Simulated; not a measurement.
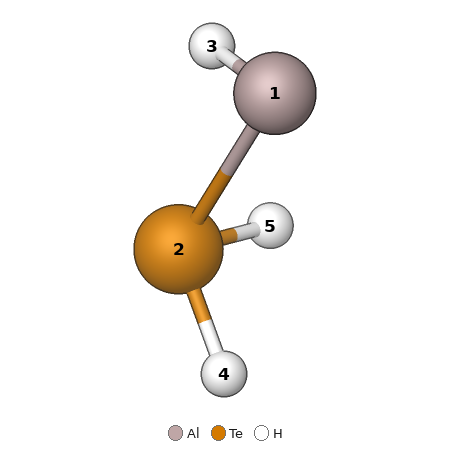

The computed structure is the end point of a PBE-D4/def2-SVP optimisation. No frequency run is at hand to confirm it as a minimum.

What is the geometry at Te2?

Answer. Te2 has 3 neighbours (Al1 at 2.95, H4 at 1.71, H5 at 1.68 Å); the arrangement is trigonal pyramidal.

How are the neighbours of atom 1 arranged?

Answer. Al1 has 2 neighbours (Te2 at 2.95, H3 at 1.72 Å); the arrangement is bent.

Timing: the run behind this (5 atoms in its input) took 17 s of wall time on 2 threads of Arm Neoverse V1. The host was shared, and the program was a development build.
